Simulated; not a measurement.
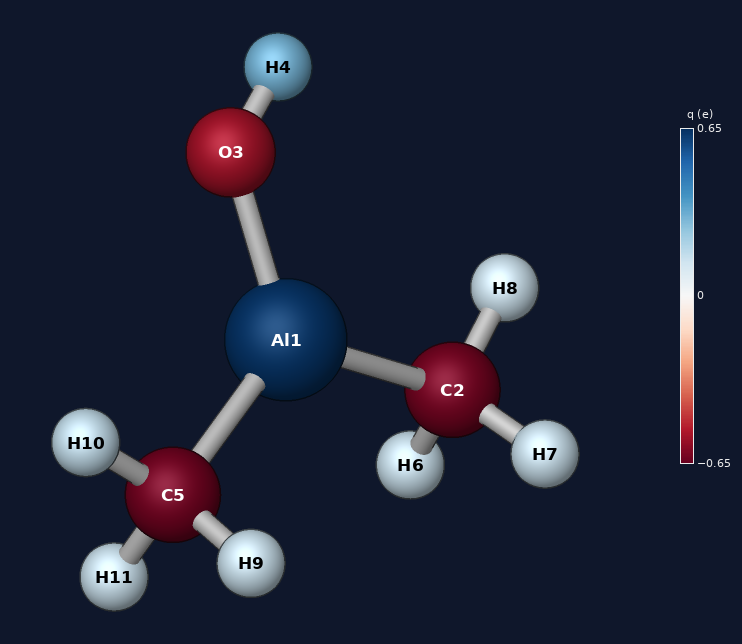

Atoms are coloured by their Mulliken charges. Computed geometry: PBE0-D4/def2-TZVP optimisation. Properties computed with RKS PBE0-D4/def2-TZVP.

List the Mulliken charges.

| atom | value (e) |
| --- | --- |
| Al1 | 0.64 |
| C2 | −0.62 |
| O3 | −0.55 |
| H4 | 0.31 |
| C5 | −0.63 |
| H6 | 0.14 |
| H7 | 0.14 |
| H8 | 0.14 |
| H9 | 0.14 |
| H10 | 0.15 |
| H11 | 0.14 |

Mulliken values depend strongly on the basis set and can even reverse the polarity of a bond.

Time and hardware: the PBE0-D4/def2-TZVP run behind this (11 atoms in its input) took 26 s on 4 threads (processor not recorded). The program was a development build.
